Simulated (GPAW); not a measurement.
# Fe chain with a Ni atom bridging one bond: current against bias, fitted and tested on a withheld row

System: Fe chain with a Ni atom bridging one bond, 12 Fe and 1 Ni in the cell. Cell as run: a = 9.000, b = 9.000, c = 27.320 Å, angles 90.0, 90.0, 90.0°, 13 atoms. From the study “Ballistic transport through a Fe chain with a Ni atom bridging one bond, from relaxation to T(E)”.

Method: GPAW LCAO, PAW setups; relaxation of the junction within the symmetry of its start, lead ends held; GPAW LCAO, PAW setups; Landauer transmission from Green's functions with principal layers (ASE), zero bias (GPAW 26.7.0). Settings shared by all rows: DZP basis, PBE, grid spacing 0.18 Å, smearing width 0.1 eV, energies (-2, 2, 0.025) eV, broadening 0.0001 eV, 1×1×3 SCF mesh, 17 k-points along the leads, period 6.78 Å, temperature 300 K, collinear spin, starting moments on Fe and Ni, summing to 37 μB. The leads kept an estimated spacing and the cell its length, so the junction may be under some tension or compression. The geometry comes from the orbital basis, which tends to overbind, and kept the symmetry of the start, so a structure of lower symmetry may lie lower. The currents use the zero-bias T(E) throughout, which holds only while the bias is small against the distance to the nearest feature. One magnetic start was tried; another order may lie lower.

Current through one cell, from the zero-bias transmission. not self-consistent under bias; the bias window is split evenly.

Results; the value marked ? is withheld:

```
bias (V)  current (μA)
     0.1          12.3
     0.2          24.2
     0.5          59.6
       1             ?
     1.5         179.5
       2         230.4
```

Q: Choose a law, fit it, and give the withheld current (bias = 1 V).

**Law.** With a transmission fixed at zero bias and a window split evenly, the current is odd in the bias: the first term is the conductance and the next ones follow the change of the transmission across the window. In symbols, I = c1 V + c3 V³ + c5 V⁵, with current in μA.

**Fit.** Least squares on 5 rows gives c1 = 119.303, c3 = 1.676 and c5 = -0.67533.

```
bias (V)  computed     fit  computed − fit
     0.1      12.3   11.93            0.37
     0.2      24.2   23.87            0.33
     0.5      59.6   59.84           -0.24
     1.5     179.5  179.48            0.02
       2     230.4  230.40            0.00
```

In this fit the linear term is a conductance of 1.54 G₀ (G₀ = 77.48 μS).

**Prediction.** At bias = 1 V the law predicts 120.30 μA. The computed value is 123.7 μA, 3.40 above the prediction (2.8 % of it). The row lies between fitted rows, so this is an interpolation. The miss is 14 times the rms residual of the fit, 0.24.

So the prediction fails: the law follows the fitted rows but not this one.

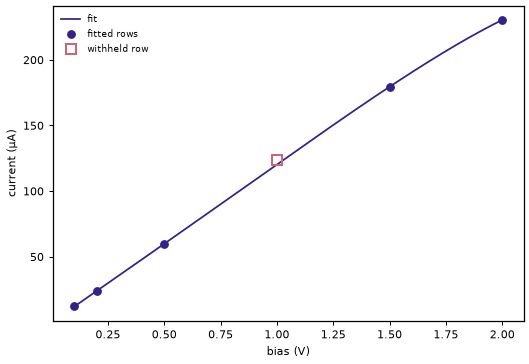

The rows, the fitted law and the withheld row.

Measured cost: 15 min on 1 thread of Arm Neoverse N1, shared host (GPAW, transmission, PBE, LCAO, spin-polarised, Fe12Ni, 13 atoms, k-mesh 1×1×3, basis dzp, transverse mesh 1×1).

[Logs are printed without paths, hosts, clocks, repeated set-up lines and the standing remarks that a program may print on its own settings, such as how far it seeks lower states.]

[Hosts, paths, dates, database ids (printed as entryN), source tags and the programs' standing remarks are cut or masked in the printed files.]
